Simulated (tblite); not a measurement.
## Run report: Si$_{42}$H$_{44}$O, geometry relaxation (part 1 of 2)

The run: geometry relaxation of Si$_{42}$H$_{44}$O. Method and program: GFN1-xTB geometry optimisation, gas phase (tblite 0.8.0).

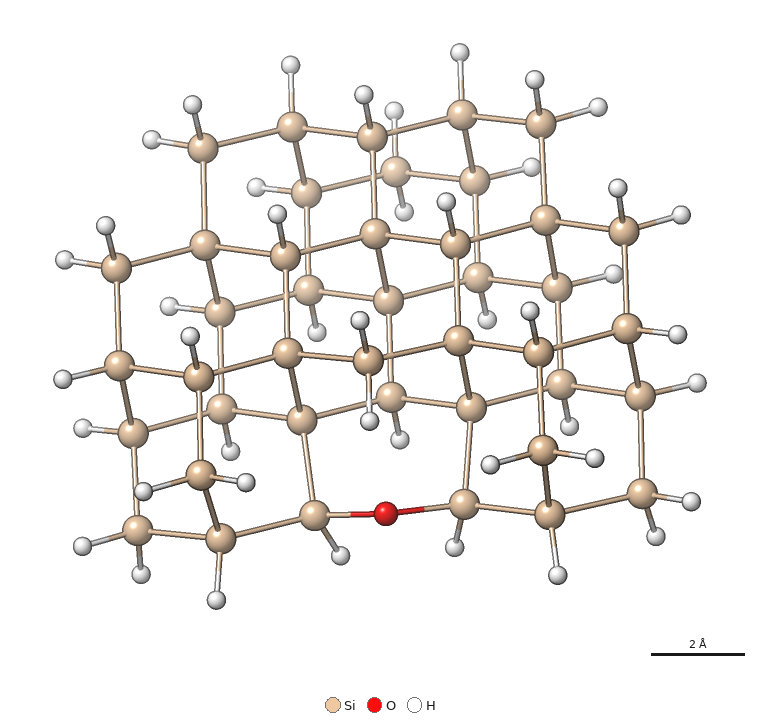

**Figure 1.** The input geometry (ball-and-stick view, seen at a tilt). Bond lengths as drawn: H–Si 1.41 to 1.44 Å, O–Si 1.77 to 1.78 Å and Si–Si 2.23 to 2.26 Å.

## The input
```
{"job": {"kind": "relax", "xc": "GFN1-xTB", "basis": "xTB"}, "charge": 0, "multiplicity": 1}
Si    -1.215500    -0.765000    -1.222000
Si     1.380500    -3.380000    -1.227200
Si     1.398000    -0.770400    -3.818100
Si     0.064800    -2.106300     5.252800
Si    -1.239200    -0.801900     3.996100
Si     1.341800    -3.407300     3.954000
Si    -1.220200    -3.380900     1.380400
Si     1.361100    -0.804900     1.359200
Si     0.057800    -2.101500     0.054700
Si     0.066400    -4.710700     2.652100
Si    -2.521500    -2.080100     2.661300
Si     1.353100    -6.009300     1.355600
Si    -3.822500    -0.767400     1.397800
Si     1.378800     1.805000    -1.250800
Si    -1.357400     1.859400    -3.655800
Si     1.342300     4.350800    -3.910200
Si    -0.025500     3.004100    -5.081700
Si     0.062000     0.512100    -2.542000
Si     1.331400     1.816400    -6.422900
Si    -3.653200     1.855200    -1.352500
Si    -2.545800     0.514100     5.257800
Si    -1.249000     1.807100     1.376400
Si     0.082900     3.066800     0.086100
Si     0.028200     0.463300     2.643000
Si    -2.540500     0.518100     0.064000
Si    -2.589500     3.095500     2.639400
Si    -3.841500     1.796800     3.960600
Si    -6.426000     1.815200     1.333200
Si    -3.915900     4.350600     1.342200
Si    -5.081500     3.002600    -0.022500
Si    -5.146100     0.529100     2.648400
Si     3.990800    -0.799400    -1.238000
Si     2.662400    -2.078800    -2.521300
Si     3.958700    -3.408100     1.348800
Si     5.260200    -2.108900     0.062200
Si     2.651000    -4.707700     0.066300
Si     2.637600    -2.134300     2.634300
Si     3.962200     1.797000    -3.844800
Si     5.257400     0.506400    -2.543600
Si     2.644700     0.531900    -5.148500
Si     2.636800     3.094100    -2.579600
Si     2.650400     0.462000     0.036100
O     -2.427700     2.567900    -2.436300
H     -2.044300    -1.583800    -2.048700
H      0.561200    -4.199900    -2.052700
H      0.567700    -1.596500    -4.642200
H     -0.724600    -2.907500     6.136600
H      0.872600    -1.319000     6.133000
H      2.174800    -4.229500     4.777500
H     -2.053200    -4.200900     0.566900
H     -0.760900    -5.540300     3.473100
H     -3.342100    -2.905700     3.478100
H      0.555000    -6.875600     0.555500
H      2.146300    -6.887900     2.146700
H     -4.638100    -1.599000     0.571100
H     -2.433000     1.084700    -4.188800
H      0.599000     5.288200    -3.158700
H      2.140200     5.150600    -4.797800
H     -0.730300     3.869200    -5.975200
H      0.571400     1.026400    -7.338200
H      2.102600     2.682100    -7.250000
H     -4.185500     1.081400    -2.434400
H     -3.338000    -0.278000     6.139100
H     -1.750100     1.319600     6.126500
H     -0.699200     3.962400    -0.702900
H      0.880500     3.922000     0.886700
H      0.866900     1.293900     3.461400
H     -1.774000     3.948100     3.453700
H     -4.667200     2.613600     4.782900
H     -7.339900     1.021000     0.578200
H     -7.252500     2.677200     2.109700
H     -3.158600     5.290200     0.595000
H     -4.795200     5.141700     2.141700
H     -5.978800     3.874800    -0.728900
H     -5.980100    -0.293300     3.460100
H      3.485700    -2.908600    -3.349300
H      4.775200    -4.230500     2.173900
H      6.137800    -2.905600    -0.721600
H      6.130300    -1.325300     0.869400
H      3.468000    -5.538000    -0.757500
H      3.462300    -1.313300     3.463800
H      4.783700     2.616300    -4.661200
H      6.140200    -0.280000    -3.334300
H      6.121500     1.315100    -1.750600
H      3.455400    -0.287800    -5.983700
H      3.444700     3.956000    -1.774700
H      3.463900     1.289000     0.864800
```

The first line tells a small driver script what to run in tblite; the rest is the geometry in Å.

Launch command:
```bash
OMP_NUM_THREADS=8 python <driver script> task.json out
```

## What the program printed
```
step      E/eV     max force
  0   -2872.44748    3.214
  1   -2873.69363    2.023
  2   -2877.32286    5.764
  3   -2878.60198    3.611
  4   -2879.82132    1.278
  5   -2880.02096    1.104
  6   -2880.32006    1.476
  7   -2880.52157    1.458
  8   -2880.75364    1.305
  9   -2880.97434    0.872
 10   -2881.12555    0.757
 11   -2881.22499    0.737
 12   -2881.34418    0.842
 13   -2881.45734    0.620
 14   -2881.55636    0.778
 15   -2881.66505    0.691
 16   -2881.73906    0.575
 17   -2881.80019    0.479
 18   -2881.85274    0.508
 19   -2881.89419    0.628
 20   -2881.93800    0.586
 21   -2881.97154    0.349
 22   -2881.99111    0.263
 23   -2882.00679    0.320
 24   -2882.02058    0.328
 25   -2882.03369    0.258
 26   -2882.04735    0.254
 27   -2882.06055    0.264
 28   -2882.07381    0.312
 29   -2882.08695    0.239
 30   -2882.09792    0.163
 31   -2882.10674    0.153
 32   -2882.11385    0.198
 33   -2882.11957    0.178
 34   -2882.12422    0.093
 35   -2882.12824    0.090
 36   -2882.13234    0.157
 37   -2882.13704    0.198
 38   -2882.14225    0.171
 39   -2882.14784    0.136
 40   -2882.15403    0.144
 41   -2882.16076    0.198
 42   -2882.16729    0.193
 43   -2882.17261    0.126
 44   -2882.17659    0.078
 45   -2882.18012    0.099
 46   -2882.18406    0.134
 47   -2882.18871    0.136
 48   -2882.19374    0.101
 49   -2882.19844    0.094
 50   -2882.20236    0.104
 51   -2882.20542    0.096
 52   -2882.20769    0.061
 53   -2882.20939    0.057
 54   -2882.21070    0.070
 55   -2882.21177    0.073
 56   -2882.21271    0.054
 57   -2882.21353    0.042
 58   -2882.21424    0.045
 59   -2882.21486    0.043
 60   -2882.21543    0.036
 61   -2882.21599    0.031
 62   -2882.21654    0.039
 63   -2882.21712    0.039
 64   -2882.21771    0.041
 65   -2882.21825    0.036
 66   -2882.21867    0.030
 67   -2882.21900    0.023
 68   -2882.21931    0.026
 69   -2882.21966    0.024
 70   -2882.22006    0.023
 71   -2882.22048    0.028
 72   -2882.22088    0.032
 73   -2882.22129    0.027
 74   -2882.22169    0.025
 75   -2882.22208    0.029
 76   -2882.22249    0.028
 77   -2882.22295    0.026
 78   -2882.22349    0.032
 79   -2882.22407    0.036
 80   -2882.22461    0.036
 81   -2882.22509    0.031
 82   -2882.22555    0.028
 83   -2882.22600    0.029
 84   -2882.22641    0.025
 85   -2882.22676    0.024
 86   -2882.22710    0.023
 87   -2882.22745    0.027
 88   -2882.22784    0.031
 89   -2882.22822    0.034
 90   -2882.22855    0.026
 91   -2882.22880    0.020
```

## Trajectory as extended XYZ (Å, eV, eV/Å), 5 of the 24 frames kept, from step=0 to step=91
```
87
Properties=species:S:1:pos:R:3:forces:R:3 step=0 energy=-2872.44748
Si   -1.2155   -0.7650   -1.2220   -0.5710  -0.6470  -0.3460
Si    1.3805   -3.3800   -1.2272   -0.1830  -0.8490  -0.5580
Si    1.3980   -0.7704   -3.8181   -0.5250  -0.5630  -0.8740
Si    0.0648   -2.1063    5.2528    0.2320  -0.2260   1.2540
Si   -1.2392   -0.8019    3.9961   -0.1540   0.0570   0.5020
Si    1.3418   -3.4073    3.9540    0.5480  -0.5060   0.9080
Si   -1.2202   -3.3809    1.3804   -0.6330  -0.8000  -0.1850
Si    1.3611   -0.8049    1.3592    0.1660   0.1500   0.2330
Si    0.0578   -2.1015    0.0547   -0.2090  -0.2640  -0.2060
Si    0.0664   -4.7107    2.6521   -0.4920  -0.9340   0.4460
Si   -2.5215   -2.0801    2.6613   -0.5680  -0.6130   0.3380
Si    1.3531   -6.0093    1.3556    0.0400  -0.9380  -0.0390
Si   -3.8225   -0.7674    1.3978   -0.6900  -0.5950  -0.5280
Si    1.3788    1.8050   -1.2508    0.0830   0.3150   0.3740
Si   -1.3574    1.8594   -3.6558   -2.5880   1.2020   1.0480
Si    1.3423    4.3508   -3.9102    0.1070   0.7950  -0.2850
Si   -0.0255    3.0041   -5.0817   -0.9250   0.6900  -0.4360
Si    0.0620    0.5121   -2.5420   -0.0890  -0.1250  -0.3480
Si    1.3314    1.8164   -6.4229   -0.2370  -0.1780  -0.8150
Si   -3.6532    1.8552   -1.3525    0.9860   1.2960  -2.7710
Si   -2.5458    0.5141    5.2578   -0.0840   0.1230   1.0210
Si   -1.2490    1.8071    1.3764    0.1740   0.4510   0.2130
Si    0.0829    3.0668    0.0861   -0.0700   0.8770  -0.2170
Si    0.0282    0.4633    2.6430    0.6270   0.7090   0.6820
Si   -2.5405    0.5181    0.0640   -0.2430  -0.4010  -0.1320
Si   -2.5895    3.0955    2.6394    0.5340   0.9890   0.5720
Si   -3.8415    1.7968    3.9606   -0.5260   0.3800   0.8640
Si   -6.4260    1.8152    1.3332   -0.7440  -0.2100  -0.1730
Si   -3.9159    4.3506    1.3422   -0.0800   0.8490  -0.0170
Si   -5.0815    3.0026   -0.0225   -0.5600   0.7070  -1.0450
Si   -5.1461    0.5291    2.6484   -0.9740  -0.3560   0.5310
Si    3.9908   -0.7994   -1.2380    0.6340  -0.1070  -0.0710
Si    2.6624   -2.0788   -2.5213    0.4980  -0.7760  -0.7070
Si    3.9587   -3.4081    1.3488    0.8630  -0.4470   0.2880
Si    5.2602   -2.1089    0.0622    0.8970  -0.2020   0.2200
Si    2.6510   -4.7077    0.0663    0.3910  -0.8610  -0.3820
Si    2.6376   -2.1343    2.6343    0.7220   0.2240   0.8160
Si    3.9622    1.7970   -3.8448    0.7760   0.3450  -0.3370
Si    5.2574    0.5064   -2.5436    0.9270   0.2400  -0.1890
Si    2.6447    0.5319   -5.1485    0.5340  -0.4220  -0.8460
Si    2.6368    3.0941   -2.5796    0.6880   0.9680   0.2770
Si    2.6504    0.4620    0.0361    0.4610   0.7630   0.4540
O    -2.4277    2.5679   -2.4363    0.1080  -1.0340   0.2500
H    -2.0443   -1.5838   -2.0487   -0.5180  -0.5110  -0.5130
H     0.5612   -4.1999   -2.0527   -0.6090  -0.5550  -0.5790
H     0.5677   -1.5965   -4.6422   -0.5150  -0.4950  -0.4740
H    -0.7246   -2.9075    6.1366   -0.3740  -0.3250   0.5720
H     0.8726   -1.3190    6.1330    0.3310   0.3610   0.5530
H     2.1748   -4.2295    4.7775    0.5230  -0.5120   0.4650
H    -2.0532   -4.2009    0.5669   -0.5650  -0.5420  -0.6040
H    -0.7609   -5.5403    3.4731   -0.5260  -0.4670   0.5130
H    -3.3421   -2.9057    3.4781   -0.5970  -0.5880   0.5990
H     0.5550   -6.8756    0.5555   -0.4220  -0.6520  -0.4220
H     2.1463   -6.8879    2.1467    0.4200  -0.6640   0.4160
H    -4.6381   -1.5990    0.5711   -0.5170  -0.5290  -0.5620
H    -2.4330    1.0847   -4.1888   -0.2200  -0.4750  -0.8110
H     0.5990    5.2882   -3.1587   -0.4860   0.8850   0.5060
H     2.1402    5.1506   -4.7978    0.2950   0.4620  -0.3210
H    -0.7303    3.8692   -5.9752   -0.6130   0.5920  -0.5670
H     0.5714    1.0264   -7.3382   -0.3420  -0.3730  -0.6610
H     2.1026    2.6821   -7.2500    0.3090   0.5460  -0.5780
H    -4.1855    1.0814   -2.4344   -0.7740  -0.4250  -0.1660
H    -3.3380   -0.2780    6.1391   -0.3800  -0.4180   0.6370
H    -1.7501    1.3196    6.1265    0.4020   0.3670   0.6050
H    -0.6992    3.9624   -0.7029   -0.3190   0.6440  -0.3140
H     0.8805    3.9220    0.8867    0.5140   0.6820   0.5100
H     0.8669    1.2939    3.4614    0.4520   0.4170   0.4370
H    -1.7740    3.9481    3.4537    0.5060   0.4500   0.4780
H    -4.6672    2.6136    4.7829   -0.6220   0.6090   0.5760
H    -7.3399    1.0210    0.5782   -0.6740  -0.3810  -0.3560
H    -7.2525    2.6772    2.1097   -0.5750   0.5460   0.3020
H    -3.1586    5.2902    0.5950    0.4300   0.7930  -0.4100
H    -4.7952    5.1417    2.1417   -0.4320   0.5700   0.3810
H    -5.9788    3.8748   -0.7289   -0.4800   0.5030  -0.5490
H    -5.9801   -0.2933    3.4601   -0.5420  -0.5950   0.5960
H     3.4857   -2.9086   -3.3493    0.4850  -0.4630  -0.4730
H     4.7752   -4.2305    2.1739    0.5550  -0.6080   0.6190
H     6.1378   -2.9056   -0.7216    0.6830  -0.4270  -0.4770
H     6.1303   -1.3253    0.8694    0.6630   0.4620   0.4220
H     3.4680   -5.5380   -0.7575    0.5600  -0.5150  -0.5670
H     3.4623   -1.3133    3.4638    0.5000   0.5500   0.5050
H     4.7837    2.6163   -4.6612    0.6250   0.6590  -0.6690
H     6.1402   -0.2800   -3.3343    0.6710  -0.4570  -0.4090
H     6.1215    1.3151   -1.7506    0.6360   0.3970   0.4330
H     3.4554   -0.2878   -5.9837    0.6130  -0.6140  -0.5580
H     3.4447    3.9560   -1.7747    0.5270   0.4850   0.5550
H     3.4639    1.2890    0.8648    0.5510   0.5330   0.5710
87
Properties=species:S:1:pos:R:3:forces:R:3 step=6 energy=-2880.32006
Si   -1.3224   -0.8783   -1.3260    0.0230  -0.0080   0.0950
Si    1.3715   -3.5843   -1.3503    0.1230  -0.0870   0.0510
Si    1.3551   -0.8725   -4.0101    0.0450   0.0070  -0.1390
Si    0.1043   -2.1573    5.4851   -0.0110  -0.0610   0.0130
Si   -1.2638   -0.8238    4.1260   -0.1350  -0.0290   0.0650
Si    1.4142   -3.5276    4.1259    0.0800  -0.1280   0.0930
Si   -1.3465   -3.5831    1.3716    0.0310  -0.0810   0.1240
Si    1.4232   -0.8134    1.4243    0.0690  -0.0700   0.0650
Si    0.0456   -2.2135    0.0431   -0.0180  -0.0770  -0.0100
Si    0.0282   -4.9025    2.7531    0.0230  -0.1250   0.0870
Si   -2.6552   -2.1999    2.7401    0.0090  -0.0060  -0.0020
Si    1.3615   -6.2388    1.3632    0.0610   0.0120   0.0430
Si   -4.0107   -0.8728    1.3546   -0.0920   0.0080   0.0520
Si    1.4063    1.9006   -1.2576    0.0870   0.0220  -0.0340
Si   -1.5483    1.9267   -3.7352   -0.1680   0.3310   0.3630
Si    1.3064    4.5278   -3.9375    0.1560  -0.0660  -0.1120
Si   -0.1675    3.1616   -5.1888    0.1800   0.1530  -0.1780
Si    0.0105    0.5316   -2.6535    0.2970  -0.2350   0.0560
Si    1.2682    1.8298   -6.5649   -0.0760  -0.0540   0.0860
Si   -3.7421    1.9242   -1.5444    0.5450   0.3980  -0.3210
Si   -2.5955    0.5554    5.4825   -0.0490   0.0110  -0.0850
Si   -1.2552    1.8996    1.4050   -0.1300   0.0730   0.1100
Si    0.0817    3.2925    0.0835   -0.0580  -0.2100  -0.1090
Si    0.1092    0.5725    2.7954   -0.0080  -0.0110   0.0270
Si   -2.6551    0.5354    0.0098    0.1080  -0.3150   0.2900
Si   -2.5869    3.2838    2.7737   -0.0640   0.0450   0.0790
Si   -3.9521    1.8879    4.1165   -0.1330  -0.0050   0.0480
Si   -6.5668    1.8279    1.2703    0.1100  -0.0740  -0.0450
Si   -3.9422    4.5271    1.3075   -0.0020  -0.0490   0.0930
Si   -5.1891    3.1571   -0.1652   -0.2620   0.2310   0.1700
Si   -5.3310    0.4811    2.7533   -0.1050   0.1360   0.0390
Si    4.1226   -0.8245   -1.2653    0.1050  -0.0730  -0.0810
Si    2.7385   -2.2014   -2.6573    0.0760  -0.0530  -0.0450
Si    4.1265   -3.5296    1.4177    0.0950  -0.0710  -0.0170
Si    5.4910   -2.1602    0.1034   -0.1420  -0.0500  -0.0100
Si    2.7514   -4.9016    0.0284    0.0580  -0.1020   0.0660
Si    2.7980   -2.1482    2.7970    0.0470  -0.1570   0.0700
Si    4.1166    1.8888   -3.9525    0.0270  -0.0390  -0.0680
Si    5.4823    0.5518   -2.5952   -0.1310   0.0400  -0.0700
Si    2.7525    0.4848   -5.3322    0.0290   0.1190  -0.0830
Si    2.7720    3.2833   -2.5832    0.1010   0.0490  -0.1410
Si    2.7979    0.5720    0.1144   -0.0310  -0.0120  -0.0930
O    -2.4144    2.6203   -2.4226   -0.8660  -1.0380  -0.5940
H    -2.1845   -1.7239   -2.1868    0.0980   0.0850   0.0970
H     0.4175   -4.3433   -2.1916    0.1490  -0.0220   0.0820
H     0.4218   -1.7358   -4.7863    0.1910   0.1520   0.0400
H    -0.7976   -2.9690    6.3206    0.2120   0.1760   0.2420
H     0.9339   -1.2512    6.3055   -0.2120  -0.2560   0.1540
H     2.3231   -4.3905    4.9144   -0.0980  -0.0450  -0.0120
H    -2.1923   -4.3431    0.4213    0.0890  -0.0160   0.1520
H    -0.8949   -5.6785    3.6201    0.1920  -0.0200  -0.0280
H    -3.4863   -3.0410    3.6285    0.0230   0.0790   0.0000
H     0.4928   -7.0491    0.4923    0.1850  -0.2190   0.1890
H     2.2138   -7.0768    2.2130   -0.1290  -0.3450  -0.1290
H    -4.7836   -1.7381    0.4234    0.0250   0.1400   0.1740
H    -2.5029    1.0089   -4.3857    0.0180   0.2540  -0.0890
H     0.5492    5.4746   -3.1085    0.1200   0.2070  -0.1570
H     2.1777    5.2914   -4.8644   -0.3070   0.1660   0.1430
H    -0.8923    4.0353   -6.1282   -0.0550   0.1110  -0.0640
H     0.5117    0.9722   -7.5116    0.1640   0.2940  -0.0140
H     2.0906    2.7618   -7.3670   -0.2950  -0.0610  -0.1500
H    -4.3831    1.0068   -2.5047   -0.0960   0.2570   0.0150
H    -3.4022   -0.3452    6.3224    0.1320   0.2360   0.2410
H    -1.6820    1.3790    6.2992   -0.2420  -0.2020   0.1710
H    -0.7539    4.1587   -0.7575    0.2100   0.2250   0.2190
H     0.9536    4.0866    0.9566   -0.1390   0.2170  -0.1400
H     1.0125    1.4284    3.6105   -0.1880  -0.1600  -0.0810
H    -1.6329    4.0870    3.5970   -0.2760  -0.1010  -0.1320
H    -4.8309    2.7614    4.9257   -0.0490  -0.0670  -0.0150
H    -7.5125    0.9683    0.5179   -0.0300   0.2850   0.1460
H    -7.3681    2.7573    2.0953   -0.1530  -0.0500  -0.2950
H    -3.1101    5.4763    0.5463   -0.2040   0.1530   0.1610
H    -4.8642    5.2881    2.1780    0.0930   0.2030  -0.2740
H    -6.1303    4.0364   -0.8894   -0.0280   0.0720  -0.0290
H    -6.1270   -0.4333    3.6151   -0.0020   0.2290  -0.0760
H     3.6354   -3.0418   -3.4915   -0.0600   0.1290   0.0760
H     4.9126   -4.3920    2.3219    0.0180  -0.0820  -0.0550
H     6.3224   -2.9695   -0.7972    0.2800   0.1410   0.1760
H     6.3051   -1.2543    0.9327    0.1910  -0.2210  -0.1850
H     3.6161   -5.6779   -0.8911    0.0020  -0.0460   0.1630
H     3.5961   -1.1798    3.5982   -0.0660  -0.2460  -0.0690
H     4.9258    2.7625   -4.8246    0.0150  -0.0340  -0.0850
H     6.3224   -0.3476   -3.3998    0.2540   0.2210   0.1200
H     6.2953    1.3763   -1.6816    0.1870  -0.1920  -0.2270
H     3.6123   -0.4283   -6.1302   -0.0680   0.2210  -0.0060
H     3.5899    4.0919   -1.6340   -0.1050  -0.0880  -0.2460
H     3.6138    1.4264    1.0114   -0.0510  -0.1310  -0.1500
```

The GFN1-xTB geometry optimisation behind this (87 atoms in its input) took 24 s of wall time on 8 threads of Arm Neoverse V2, with a peak memory of 0.17 GiB. The host was shared with other jobs.
